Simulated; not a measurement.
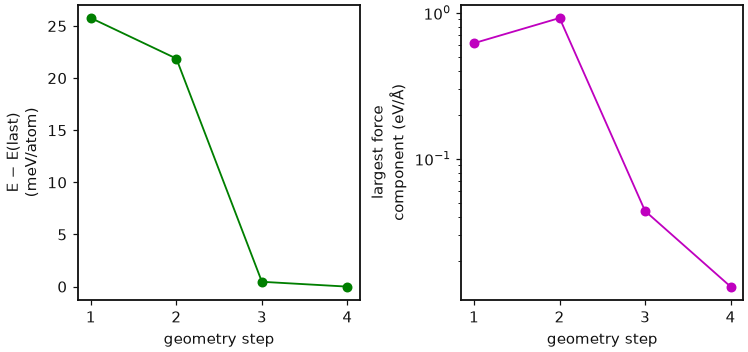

History of a geometry optimisation. The volume is held, while cell shape and atoms may move. A closing SCF on a freshly chosen basis isn't drawn.

NaPaO2 (R-3m, 4 atoms in the cell); the program, DFT PBE+U, scalar-relativistic, plane waves, PAW; cutoff 420 eV, 6×6×6 k-mesh, Gaussian smearing of 0.05 eV, collinear spins, U = 3 eV on Pa f.

> How did it end, and what did it gain?

The optimisation met its thresholds at geometry 4, counting the start as the first. The energy fell by about 26 meV/atom from the first step to the last. The largest force component goes from about 0.62 eV/Å at the start to 0.013 eV/Å at the end. The cell changes shape at fixed volume (not drawn): a, b and c change by +4 %, +4 % and +4 %.

Time and hardware: a run of the PBE+U fixed-volume relaxation behind this took 51 s of wall time on 2 threads of Intel Xeon Platinum 8259CL (Skylake/Cascade Lake). Shared host; development build.
